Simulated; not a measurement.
# NaGeCl3 (model cell, started as cubic perovskite with Ge in the octahedra): following an unstable mode, part 2 of 2

Wanted: the energy along a soft mode of NaGeCl3 (model cell, started as cubic perovskite with Ge in the octahedra) and the structure at the end.

DFT PBEsol, scalar-relativistic, plane waves, PAW; PAW set soft_1.

So far, highest frequency on the path or at a solved wavevector (cm⁻¹): step 2 (response at finite wavevector) 269. Also lowest frequency on the path (cm⁻¹): step 2 -89.5.

The structure was built from a prototype and need not be the compound's stable phase.

## (6) Relaxation from the frozen mode

Starting from the lowest point found, all atoms and the cell are let go, so that strain and other modes of the same symmetry can join in.

Input file input.yaml:

```yaml
crystal:
  lattice:
    - [5.1274103071, 5.1274103071, 0.0]
    - [5.1274103071, 0.0, 5.1274103071]
    - [5.1274103071, 0.0, -5.1274103071]
  atoms:
    - { symbol: Na, position: [-0.1170181367, 0.5585090683, 0.5585090683] }
    - { symbol: Na, position: [0.1170181367, -0.0585090683, 0.9414909317] }
    - { symbol: Ge, position: [0.5, 0.25, 0.75] }
    - { symbol: Ge, position: [0.5, 0.75, 0.25] }
    - { symbol: Cl, position: [0.5, -0.0109948767, 0.9890051233] }
    - { symbol: Cl, position: [0.5, 0.5109948767, 0.5109948767] }
    - { symbol: Cl, position: [0.0, 0.5, 0.0] }
    - { symbol: Cl, position: [0.0, 0.0, 0.5] }
    - { symbol: Cl, position: [0.5, -0.0109948767, 0.5109948767] }
    - { symbol: Cl, position: [0.5, 0.5109948767, -0.0109948767] }
kpoints:
  mp_grid: { grid: [10, 10, 10] }
hamiltonian:
  xc: pbesol
  pseudopotentials: { kind: paw, paw: { folder: soft_1 }, xc_functional: pbe }
scf:
  occupations: { method: fixed }
output:
  forces: true
  stress: true
  eigenvalues: true
relax:
  adjacent_minimum: "off"
  f_tol: 0.002
  max_steps: 120
  cell: { stress_tol: 0.03 }
```

Run with:

```console
dft run input.yaml --threads 8 --pin off --max-ram 16384MiB --backend cpu --events-out ev --progress --plain --runs-dir out
```

Numbers of over 12 decimals in the logs are rounded to 6 here.

The program printed:

```text
[...]
Crystal: 10 atoms, lattice volume = 269.603 Å³
Basis set: ecut = 420 eV, 5209 PW (Γ), exchange–correlation on 100×100×100 points (8 copies of the dense FFT grid, shifted against one another)
Bands: 54, of which v1, the nominal top of the filled ones, is band 44 counted from 1 (43 counted from 0)
Symmetry: 16 space group operations
[...]
k-points: 102 of 1000
[...]
SCF iter   1: F=—  HF=-17837.477232 eV  |F-HF|=—  |Δ(HF+E_count)|=         —  Δρ=5.08e-2  dr2=6.52e0  ethr=3.10e-3  ⟨swp⟩=5.0  Hψ=19476  notcnv=0  defer=737
[...]
SCF iter  10: F=-17834.498176 eV  HF=-17834.498176 eV  |F-HF|=3.92e-8  |Δ(HF+E_count)|=   2.97e-7  Δρ=3.23e-6  dr2=3.96e-8  ethr=1.14e-10  ⟨swp⟩=18.2  Hψ=35392  notcnv=0
the search or the solves at the SCF's close seem to have found levels that the self-consistency loop had missed (the run counts 1). By its estimate they hold under 1e-12 electrons; where the run keeps them, the occupations were computed again with them
SCF 1 converged in 10 iterations: F = -17834.498176 eV  dr2 = 3.96e-8
[...]
relax step   1: F+E_penalty+E_count = -17834.49817576 eV  Δ(F+E_penalty+E_count) = +0.000e0 eV  max|allowed force component| = 1.897e-1 eV/Å  Δτ_max = 0.0000 Å  P = +0.370 GPa  Ω = 269.603 Å³  (10 SCF iters, dr2 threshold 1.00e-7 eV, accepted)
Crystal: 10 atoms, lattice volume = 274.027 Å³
Basis set: ecut = 420 eV, 5329 PW (Γ), exchange–correlation on 100×100×100 points (8 copies of the dense FFT grid, shifted against one another)
[...]
iter 1 solved again at ethr=7.55e-5 eV; its pass at ethr=3.10e-3 eV (dr2=6.64e-2 eV) is discarded
[...]
SCF iter   8: F=-17834.530419 eV  HF=-17834.530418 eV  |F-HF|=9.48e-8  |Δ(HF+E_count)|=   7.85e-8  Δρ=2.68e-6  dr2=3.19e-8  ethr=1.14e-9  ⟨swp⟩=14.6  Hψ=31304  notcnv=0
SCF 2 converged in 8 iterations: F = -17834.530419 eV  dr2 = 3.19e-8
relax step   2: F+E_penalty+E_count = -17834.53041856 eV  Δ(F+E_penalty+E_count) = -3.224e-2 eV  max|allowed force component| = 1.608e-1 eV/Å  Δτ_max = 0.0869 Å  P = -0.049 GPa  Ω = 274.027 Å³  energy of the carried Pulay correction = -2.515e-4 eV  (8 SCF iters, dr2 threshold 1.00e-6 eV, accepted)
Crystal: 10 atoms, lattice volume = 278.077 Å³
Basis set: ecut = 420 eV, 5473 PW (Γ), exchange–correlation on 100×100×100 points (8 copies of the dense FFT grid, shifted against one another)
[...]
SCF iter   8: F=-17834.581013 eV  HF=-17834.581013 eV  |F-HF|=1.30e-7  |Δ(HF+E_count)|=   2.80e-6  Δρ=6.58e-6  dr2=1.73e-7  ethr=1.14e-9  ⟨swp⟩=15.6  Hψ=33312  notcnv=0
SCF 3 converged in 8 iterations: F = -17834.581013 eV  dr2 = 1.73e-7
relax step   3: F+E_penalty+E_count = -17834.58101265 eV  Δ(F+E_penalty+E_count) = -5.059e-2 eV  max|allowed force component| = 1.700e-2 eV/Å  Δτ_max = 0.1958 Å  P = -0.029 GPa  Ω = 278.077 Å³  energy of the carried Pulay correction = -4.783e-4 eV  (8 SCF iters, dr2 threshold 1.00e-6 eV, accepted)
[...]
relax step   4: F+E_penalty+E_count = -17834.58277064 eV  Δ(F+E_penalty+E_count) = -1.758e-3 eV  max|allowed force component| = 1.097e-2 eV/Å  Δτ_max = 0.0191 Å  P = -0.000 GPa  Ω = 278.069 Å³  energy of the carried Pulay correction = -4.778e-4 eV  (6 SCF iters, dr2 threshold 2.44e-7 eV, accepted)
[...]
relax step   5: F+E_penalty+E_count = -17834.58303005 eV  Δ(F+E_penalty+E_count) = -2.594e-4 eV  max|allowed force component| = 4.050e-3 eV/Å  Δτ_max = 0.0121 Å  P = -0.007 GPa  Ω = 278.007 Å³  energy of the carried Pulay correction = -4.744e-4 eV  (7 SCF iters, dr2 threshold 1.36e-8 eV, accepted)
[...]
relax step   6: F+E_penalty+E_count = -17834.58305255 eV  Δ(F+E_penalty+E_count) = -2.250e-5 eV  max|allowed force component| = 4.177e-4 eV/Å  Δτ_max = 0.0027 Å  P = +0.000 GPa  Ω = 277.985 Å³  energy of the carried Pulay correction = -4.732e-4 eV  (6 SCF iters, dr2 threshold 1.03e-9 eV, accepted)
[...]
SCF iter   7: F=-17834.583525 eV  HF=-17834.583525 eV  |F-HF|=4.00e-11  |Δ(HF+E_count)|=  2.80e-10  Δρ=2.97e-8  dr2=3.74e-12  ethr=1.00e-12  ⟨swp⟩=17.3  Hψ=33201  notcnv=0
SCF 7 converged in 7 iterations: F = -17834.583525 eV  dr2 = 3.74e-12
relax step   7: F+E_penalty+E_count = -17834.58352466 eV  Δ(F+E_penalty+E_count) = -4.721e-4 eV  max|allowed force component| = 4.180e-4 eV/Å  Δτ_max = 0.0000 Å  P = +0.001 GPa  Ω = 277.985 Å³  stress off target by 1.71e-3 GPa  SCF on the basis re-selected at this cell (its energy is not comparable with the rows above)  (7 SCF iters)
basis re-selected at this cell: Δ(F+E_penalty+E_count) = -4.721e-4 eV, ΔP = +0.000 GPa vs the last step (what re-selecting the basis moved, of the pressure what is left beyond the Pulay correction that the steps carried, after the strain that the cell walked since its last selection, with what the two solves' SCF thresholds leave and, on support functions, any second-order correction that the steps lacked; it is no m [...]
SCF converged after 7 iterations
Free energy (F): -17834.583525 eV
[...]
Internal energy: -17834.583525 eV  (E = F + TS)
E sigma→0 (E₀):  -17834.583525 eV
Fermi energy:    3.722382 eV
[...]
--- Forces (eV/Å), atoms counted from 1 ---
  atom   1  Na    -0.00000000    -0.00039248    -0.00000000
  atom   2  Na     0.00000000     0.00039248     0.00000000
  atom   3  Ge    -0.00000000    -0.00000000     0.00000000
  atom   4  Ge    -0.00000000    -0.00000000     0.00000000
  atom   5  Cl    -0.00041803    -0.00000000    -0.00000000
  atom   6  Cl     0.00041803     0.00000000     0.00000000
  atom   7  Cl     0.00000000     0.00000000    -0.00000000
  atom   8  Cl     0.00000000    -0.00000000     0.00000000
  atom   9  Cl    -0.00000000    -0.00000000    -0.00041803
  atom  10  Cl     0.00000000     0.00000000     0.00041803
  max |Σ_I F_I| component: 4.34e-19 eV/Å
--- Stress (GPa, compression-positive) ---
        0.000008      -0.000000      -0.000000
       -0.000000       0.001710      -0.000000
       -0.000000      -0.000000       0.000008
  P = ⅓ Tr σ = 0.0006 GPa (0.006 kbar)
--- Band table (eV; the first three rows and the last of 102) ---
  k-point 0: bands = [... 40 lower, 0.7724, 1.0050, 1.0050, 3.7224, 4.4547, 4.4547, 4.4851, 5.5661, ... 6 higher]
  k-point 1: bands = [... 40 lower, 0.7454, 0.9712, 0.9829, 3.3617, 4.5921, 4.6053, 4.8283, 5.6422, ... 6 higher]
  k-point 2: bands = [... 40 lower, 0.6827, 0.8942, 0.9285, 2.7850, 4.9648, 4.9700, 5.3995, 5.8598, ... 6 higher]
  k-point 101: bands = [... 40 lower, 0.2422, 0.7657, 1.6606, 2.4888, 5.0276, 5.0276, 5.5261, 7.2367, ... 6 higher]
--- Relaxed structure (6 steps of the walk, 6 accepted, 1 SCFs on fresh bases) ---
  F+E_penalty+E_count = -17834.58352466 eV   max|allowed force component| = 4.180e-4 eV/Å   (the final SCF, on the basis selected at the relaxed cell)
  cell:  # Å, volume = 277.9854 Å³
    - [5.180705, 5.178623, 0]
    - [5.180705, 0, 5.180705]
    - [5.180705, 0, -5.180705]
  atoms:
    - { symbol: Na, position: [-0.174073, 0.587037, 0.587037] }
    - { symbol: Na, position: [0.174073, -0.087037, 0.912963] }
    - { symbol: Ge, position: [0.5, 0.250000, 0.750000] }
    - { symbol: Ge, position: [0.5, 0.750000, 0.250000] }
    - { symbol: Cl, position: [0.5, -0.016145, 0.983855] }
    - { symbol: Cl, position: [0.5, 0.516145, 0.516145] }
    - { symbol: Cl, position: [5.413176233857345e-19, 0.500000, 0.0] }
    - { symbol: Cl, position: [5.413176233857346e-19, 0.0, 0.500000] }
    - { symbol: Cl, position: [0.5, -0.016145, 0.516145] }
    - { symbol: Cl, position: [0.5, 0.516145, -0.016145] }
```

The job ended after 88 s (8 threads of Arm Neoverse V1, shared host; peak memory 1.7 GiB).

Relaxation path:

| step | energy less that of the first step (eV) | largest force component (eV/Å) | pressure (GPa) | volume (Å³) |
| --- | --- | --- | --- | --- |
| 1 | 0.0000 | 0.1897 | 0.37 | 269.60 |
| 2 | -0.0322 | 0.1608 | -0.05 | 274.03 |
| 3 | -0.0828 | 0.0170 | -0.03 | 278.08 |
| 4 | -0.0846 | 0.0110 | 0.00 | 278.07 |
| 5 | -0.0849 | 0.0040 | -0.01 | 278.01 |
| 6 | -0.0849 | 0.0004 | 0.00 | 277.99 |
| 7* | -0.0853 | 0.0004 | 0.00 | 277.99 |

Relaxation steps marked * repeat the geometry before them on a plane-wave basis chosen anew for their cell, so energy and pressure can jump there.

The run keeps the 16 symmetry operations that it works with, so distortions that break them were not tested.

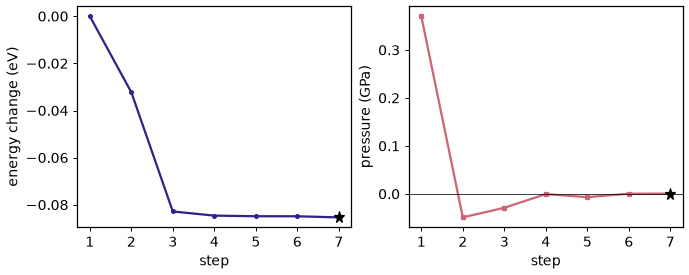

Energy and pressure along the relaxation. Stars mark steps on a basis chosen anew.

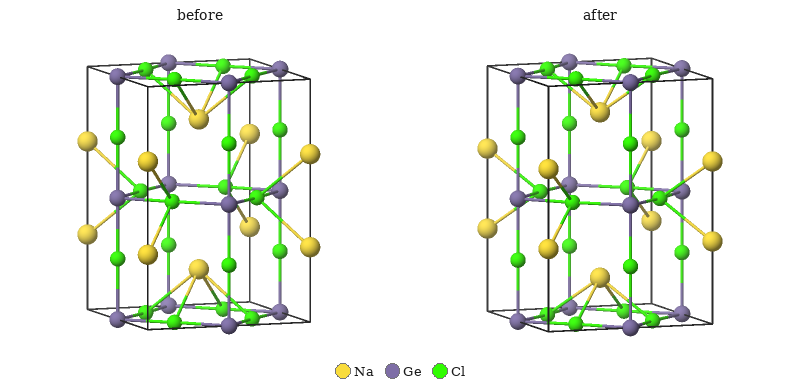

Before and after, at one scale.

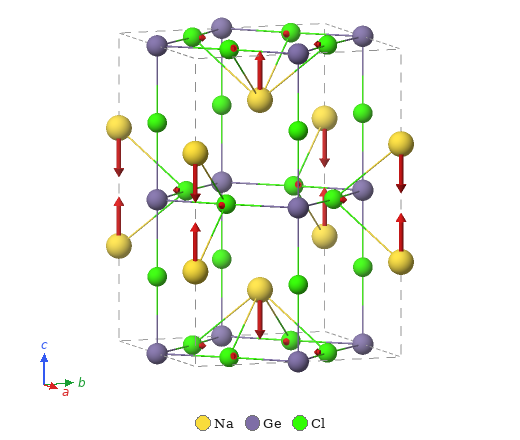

Displacements in the relaxation, exaggerated, measured against the changing cell; the longest in the cell stands for 0.30 Å. Some periodic images of atoms are drawn too.

| conventional cell, symmetrised | before | after | change |
| --- | --- | --- | --- |
| a (Å) | 7.251 | 7.327 | +1.0 % |
| b (Å) | 7.251 | 7.327 | +1.0 % |
| c (Å) | 10.255 | 10.357 | +1.0 % |
| volume (Å³/atom) | 26.96 | 27.80 | +3.1 % |

The atoms that moved most (Å, as changes of fractional coordinates times the final cell):

| atom | dx | dy | dz | length |
| --- | --- | --- | --- | --- |
| Na2 | 0.000 | 0.295 | 0.000 | 0.295 |
| Na1 | 0.000 | -0.295 | 0.000 | 0.295 |
| Cl5 | -0.053 | 0.000 | 0.000 | 0.053 |
| Cl6 | 0.053 | 0.000 | 0.000 | 0.053 |
| Cl9 | 0.000 | 0.000 | -0.053 | 0.053 |
| Cl10 | 0.000 | 0.000 | 0.053 | 0.053 |

The relaxed structure:

```cif
data_structure
_symmetry_space_group_name_H-M 'P 1'
_symmetry_Int_Tables_number 1
_cell_length_a 7.3252
_cell_length_b 7.3266
_cell_length_c 7.3266
_cell_angle_alpha 90.000
_cell_angle_beta 59.993
_cell_angle_gamma 59.993
_cell_volume 277.99
loop_
_atom_site_label
_atom_site_type_symbol
_atom_site_fract_x
_atom_site_fract_y
_atom_site_fract_z
_atom_site_occupancy
Na1 Na 0.82593 0.58704 0.58704 1
Na2 Na 0.17407 0.91296 0.91296 1
Ge3 Ge 0.50000 0.25000 0.75000 1
Ge4 Ge 0.50000 0.75000 0.25000 1
Cl5 Cl 0.50000 0.98386 0.98386 1
Cl6 Cl 0.50000 0.51614 0.51614 1
Cl7 Cl 0.00000 0.50000 0.00000 1
Cl8 Cl 0.00000 0.00000 0.50000 1
Cl9 Cl 0.50000 0.98386 0.51614 1
Cl10 Cl 0.50000 0.51614 0.98386 1
```

Numbers from this step:

* pressure: 5.76e-4 GPa
* gap on the k-mesh: 0.7324 eV
* volume per atom: 27.80 Å³

The distorted start has space group I4/mmm; the relaxation ends in I4/mmm.

## (7) The new phase in its own primitive cell

The relaxed structure is symmetrised, reduced to its primitive cell and relaxed tightly, as its phonons need.

Input file input.yaml:

```yaml
crystal:
  lattice:
    - [-3.6633114374, 3.6633114374, 5.1786230023]
    - [3.6633114374, -3.6633114374, 5.1786230023]
    - [3.6633114374, 3.6633114374, -5.1786230023]
  atoms:
    - { symbol: Na, position: [0.3370365607, 0.3370365607, 0.0] }
    - { symbol: Na, position: [0.6629634393, 0.6629634393, 0.0] }
    - { symbol: Ge, position: [0.5, 0.0, 0.5] }
    - { symbol: Ge, position: [0.0, 0.5, 0.5] }
    - { symbol: Cl, position: [0.7338554344, 0.2661445656, 0.0] }
    - { symbol: Cl, position: [0.2661445656, 0.7338554344, 0.0] }
    - { symbol: Cl, position: [0.75, 0.25, 0.5] }
    - { symbol: Cl, position: [0.25, 0.75, 0.5] }
    - { symbol: Cl, position: [0.2661445656, 0.2661445656, 0.5322891311] }
    - { symbol: Cl, position: [0.7338554344, 0.7338554344, 0.4677108689] }
kpoints:
  mp_grid: { grid: [8, 8, 8] }
hamiltonian:
  xc: pbesol
  pseudopotentials: { kind: paw, paw: { folder: soft_1 }, xc_functional: pbe }
scf:
  occupations: { method: fixed }
output:
  forces: true
  stress: true
  eigenvalues: true
relax:
  adjacent_minimum: "off"
  f_tol: 0.001
  max_steps: 60
  cell: { stress_tol: 0.01 }
```

The program printed:

```text
[...]
Crystal: 10 atoms, lattice volume = 277.985 Å³
Basis set: ecut = 420 eV, 5521 PW (Γ), exchange–correlation on 100×100×100 points (8 copies of the dense FFT grid, shifted against one another)
Bands: 54, of which v1, the nominal top of the filled ones, is band 44 counted from 1 (43 counted from 0)
Symmetry: 16 space group operations
[...]
k-points: 59 of 512
[...]
- { symbol: Ge, position: [0.500000, 0.0, 0.500000] }
    - { symbol: Ge, position: [0.0, 0.500000, 0.500000] }
    - { symbol: Cl, position: [0.733855, 0.266145, 0.0] }
    - { symbol: Cl, position: [0.266145, 0.733855, 0.0] }
    - { symbol: Cl, position: [0.750000, 0.250000, 0.500000] }
    - { symbol: Cl, position: [0.250000, 0.750000, 0.500000] }
    - { symbol: Cl, position: [0.266144565575, 0.266144565575, 0.53228913115] }
    - { symbol: Cl, position: [0.733855, 0.733855, 0.467711] }
[key lines of the parts left out:]
SCF converged after 7 iterations
Free energy (F): -17834.583455 eV
Fermi energy:    3.722387 eV
P = ⅓ Tr σ = 0.0013 GPa (0.013 kbar)
```

Run time: 18 s. Hardware: 8 threads; peak memory 1.4 GiB.

Little changed from the start: no atom moved by 0.005 Å and no cell edge by 0.1 %.

This step gave:

- pressure: 0.001309 GPa
- gap on the k-mesh: 0.7323 eV
- direct gap on mesh: 0.7323 eV

The largest force component left is 0.40 meV/Å and the pressure is 0.001 GPa, within the tolerances set. The cell now holds 27.80 Å³/atom.

## (8) Outcome

```
unstable mode of the parent                                                      : q = (-0.5, -0.5, -0.5), 84i cm⁻¹
depth at the lowest point sampled                                                : 18.1 meV/atom
largest atomic shift at that point                                               : 0.6 Å
space group reached (within 0.01 Å)                                              : I4/mmm
energy gained over the parent (first relaxation, on the mesh of the frozen mode) : 26.6 meV/atom
volume per atom, phase reached                                                   : 27.8 Å³
gap on the k-mesh, phase reached                                                 : 0.732 eV
```

What this shows: Along this mode the structure falls into I4/mmm, 26.6 meV/atom below the parent. At the parent's cell the well is 18.08 meV/atom deep on the steps tried, with its lowest point at a shift of 0.6 Å. That is the last step tried, so the steps alone don't bracket the bottom of the well. Relaxing atoms and cell changes the gain by +8.53 meV/atom against the lowest step (energies at zero smearing). The modes of the phase reached were not computed on this path. Of the 6 patterns followed to their end from this parent, this one ends 61.6 meV/atom above the lowest, Imma. Each path keeps the symmetry of its pattern, so a lower phase may lie along a pattern not tried. The PAW files were made for PBE and serve the other functionals too. The starting cell was built on a prototype and not taken from a measurement, so the phase need not exist.

[Logs are printed without paths, hosts, clocks, repeated set-up lines and the standing remarks that a program may print on its own settings, such as how far it seeks lower states.]

[Hosts, paths, dates, database ids (printed as entryN), source tags and the programs' standing remarks are cut or masked in the printed files.]
